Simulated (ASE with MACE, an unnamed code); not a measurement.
# Hydroxylated cristobalite(111): reaction with HCl against coverage

How does the energy per group change with coverage, and how much of it hangs on the level of theory?

Calculated with the unnamed code: Kohn-Sham DFT, PBE+D3(BJ), PAW (set soft_2), plane waves; cutoff 420 eV, fermi-dirac smearing of 0.025 eV (for the slabs). Every cell is relaxed with this functional, then solved at fixed geometry with r2SCAN+D4, PBE+D3(BJ) on a denser mesh, PBE, RPBE+D3(BJ) and HSE06+D3(BJ). Cutoffs: 420 eV for PBE+D3(BJ), PBE, RPBE+D3(BJ) and HSE06+D3(BJ); 500 eV for r2SCAN+D4.

**The cells**

The cell holds 60 atoms: 16 Si, 36 O and 8 H. Cell: a = 10.253 Å, b = 10.253 Å, c = 25.688 Å, α = 90.0°, β = 90.0°, γ = 120.0°. It derives from SiO2 (hydroxylated cristobalite(111)). The starting structure: Beta-cristobalite-type SiO2(111), 2 x 2 cells, two bilayers of Si, isolated silanols on both faces (lattice constants typed as starting values near PBE's), about 15 Å of vacuum, lower atoms held. Vacuum lies along c. 28 atoms are held.

- Hydroxylated cristobalite(111) with 1 of its OH changed to Cl: 1 top OH groups nearest the cell's middle replaced by Cl, eased by MACE.
- Hydroxylated cristobalite(111) with 2 of its OH changed to Cl: 2 top OH groups nearest the cell's middle replaced by Cl, eased by MACE.
- Hydroxylated cristobalite(111) with 3 of its OH changed to Cl: 3 top OH groups nearest the cell's middle replaced by Cl, eased by MACE.
- The other coverages are made alike.

Molecules sit alone in boxes of 12 to 13 Å, at Γ at every level, with a smearing of 0.01 eV.

The input of the single point on the relaxed bare surface:

```yaml
crystal:
  lattice:
    - [10.25305, 0.0, 0.0]
    - [-5.12652, 8.8794, 0.0]
    - [0.0, 0.0, 25.68755]
  atoms:
    - { symbol: Si, position: [0.9954, 0.98942, 0.12344] }
    - { symbol: Si, position: [0.32714, 0.1593, 0.16634] }
    - { symbol: Si, position: [0.31533, 0.17733, 0.28836] }
    - { symbol: Si, position: [0.16263, 0.35784, 0.32884] }
    [... 54 atom lines left out ...]
    - { symbol: O, position: [0.8215, 0.63595, 0.22709] }
    - { symbol: O, position: [0.71551, 0.75479, 0.29419] }
kpoints:
  mp_grid: { grid: [1, 1, 1] }
hamiltonian:
  xc: pbe
  dispersion: d3bj
scf:
  occupations: { method: fermi_dirac, width: 0.025 }
output:
  forces: true
  populations: true
  dos:
    method: { smearing: { sigma: 0.08 } }
    de: 0.1
    projected:
      site_lists:
        H: [H]
        O: [O]
        Si: [Si]
        slab: [... 60 sites ...]
  eigenvalues: true
  write_density: true
  write_potential: true
  volumetric_format: npy
```

| cell | formula | k-mesh | relaxation steps | gain on relaxing (eV) | free energy, PBE+D3(BJ) (eV) | Kohn-Sham gap (eV) | time of its runs on this page |
| --- | --- | --- | --- | --- | --- | --- | --- |
| hydroxylated cristobalite(111) | Si16H8O36 | 1×1×1 | 11 | 0.08 | -30786.442 | 5.39 | 6.4 min |
| hydroxylated cristobalite(111) with 1 of its OH changed to Cl | Si16H7ClO35 | 1×1×1 | 8 | 0.08 | -31283.433 | 5.46 | 5.8 min |
| hydroxylated cristobalite(111) with 2 of its OH changed to Cl | Si16H6Cl2O34 | 1×1×1 | 9 | 0.07 | -31780.393 | 5.50 | 5.8 min |
| hydroxylated cristobalite(111) with 3 of its OH changed to Cl | Si16H5Cl3O33 | 1×1×1 | 9 | 0.07 | -32277.361 | 5.53 | 5.9 min |
| hydroxylated cristobalite(111) with 4 of its OH changed to Cl | Si16H4Cl4O32 | 1×1×1 | 5 | 0.05 | -32774.297 | 5.53 | 5.2 min |
| H2O | H2O | 1×1×1 | 4 | 0.15 | -599.231 | 6.23 | 32 s |
| HCl | HCl | 1×1×1 | 4 | 0.03 | -1096.239 | 6.80 | 32 s |

The gap is that between the highest filled and lowest empty Kohn-Sham level; a dash marks none computed or no clear gap. Times come from shared hosts and are rough.

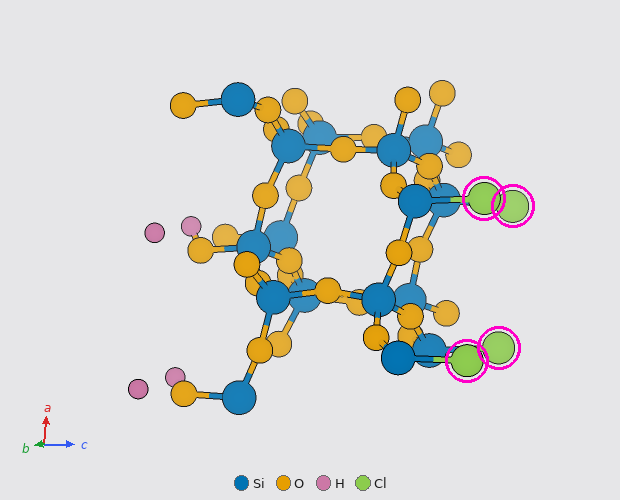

Hydroxylated cristobalite(111) with 4 of its OH changed to Cl, relaxed; added atoms are ringed. Bonds to atoms that aren't drawn are left out.

**Reaction energies**

Products less reactants, from the free energies above and their like at the other levels, in eV per group:

| change | PBE+D3(BJ) | r2SCAN+D4 | PBE+D3(BJ), denser mesh | PBE | RPBE+D3(BJ) | HSE06+D3(BJ) |
| --- | --- | --- | --- | --- | --- | --- |
| 1 x (surface OH + HCl → surface Cl + H2O) | 0.02 | 0.10 | 0.02 | 0.08 | -0.16 | 0.03 |
| 2 x (surface OH + HCl → surface Cl + H2O) | 0.03 | 0.11 | 0.03 | 0.09 | -0.14 | 0.04 |
| 3 x (surface OH + HCl → surface Cl + H2O) | 0.03 | 0.11 | 0.03 | 0.10 | -0.14 | 0.04 |
| 4 x (surface OH + HCl → surface Cl + H2O) | 0.04 | 0.12 | 0.04 | 0.10 | -0.12 | 0.04 |

Worked for the first row at PBE+D3(BJ): (-31283.433) + (-599.231) − (-30786.442) − (-1096.239) = 0.017 eV (from unrounded energies).

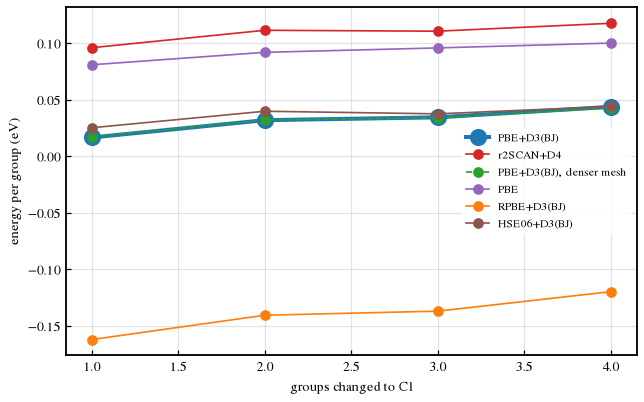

Energy per group against coverage, by level of theory.

**What the relaxations did**

Bonds are pairs closer than 1.18 times the sum of covalent radii; a bond counts as made or broken only if it crosses from under that bound to over 1.3 times, or back. All concern the added atoms.

| cell | bonds to the surface at the end | nearest contact (Å) | made in DFT | broken in DFT | largest move (Å) |
| --- | --- | --- | --- | --- | --- |
| hydroxylated cristobalite(111) with 1 of its OH changed to Cl | 1 Cl–Si | Cl–Si 2.05 | none | none | 0.40 |
| hydroxylated cristobalite(111) with 2 of its OH changed to Cl | 2 Cl–Si | Cl–Si 2.05 | none | none | 0.37 |
| hydroxylated cristobalite(111) with 3 of its OH changed to Cl | 3 Cl–Si | Cl–Si 2.04 | none | none | 0.38 |
| hydroxylated cristobalite(111) with 4 of its OH changed to Cl | 4 Cl–Si | Cl–Si 2.04 | none | none | 0.18 |

**Findings**

At PBE+D3(BJ) the energy per group goes from 0.02 eV at 1 to 0.04 eV at 4 groups. The energy of adding a further group, from differences of neighbouring rows, lies between 0.04 and 0.07 eV, and the last interval gives 0.07 eV. For the last row, at the same geometries the levels give -0.12 (RPBE+D3(BJ)) to 0.12 eV per group (r2SCAN+D4), so its sign hangs on the level, the denser mesh leaves it within 0.01 eV per group and the D3 term supplies -0.06 eV per group of it.

Limits: These are static energies with no barriers, zero-point energy or heat. All slabs, the starting one too, were first eased by a machine-learned potential, and one starting arrangement a cell was relaxed; others may lie lower. Only one face is changed, and the cells carry no dipole correction. Levels with D3 or D4 differ in the size of their dispersion terms as well as in the functional. In some runs the program notes that the exchange-correlation potential is rough where the density is thin.

Measured cost of this study's runs, whether or not they are used above, on shared hosts:

| program | run | level | atoms | k-mesh | cutoff | hardware | runs | wall time |
| --- | --- | --- | --- | --- | --- | --- | --- | --- |
| unnamed code | SCF | PBE+D3(BJ) | 2 to 60 | 1×1×1 to 2×2×1 | 420 eV | 4 threads of Arm Neoverse V1 | 8 | 1.5 to 35 s each |
| unnamed code | relaxation of atoms | PBE+D3(BJ) | 2 to 60 | 1×1×1 | 420 eV | 4 threads of Arm Neoverse V1 | 7 | 4.5 to 92 s each |
| unnamed code | SCF and DOS | PBE+D3(BJ) | 2 to 60 | 1×1×1 | 420 eV | 4 threads of Arm Neoverse V1 | 7 | 1.6 to 18 s each |
| unnamed code | SCF | r2SCAN+D4 | 2 to 60 | 1×1×1 | 500 eV | 4 threads of Arm Neoverse V1 | 7 | 15 to 49 s each |
| unnamed code | SCF | PBE | 2 to 60 | 1×1×1 | 420 eV | 4 threads of Arm Neoverse V1 | 7 | 1.6 to 11 s each |
| unnamed code | SCF | RPBE+D3(BJ) | 2 to 60 | 1×1×1 | 420 eV | 4 threads of Arm Neoverse V1 | 7 | 1.6 to 11 s each |
| unnamed code | SCF | HSE06+D3(BJ) | 2 to 60 | 1×1×1 | 420 eV | 4 threads of Arm Neoverse V1 | 7 | 4.7 s to 2.6 min each |

[Logs are printed without paths, hosts, clocks, repeated set-up lines and the standing remarks that a program may print on its own settings, such as how far it seeks lower states.]

[Hosts, paths, dates, database ids (printed as entryN), source tags and the programs' standing remarks are cut or masked in the printed files.]
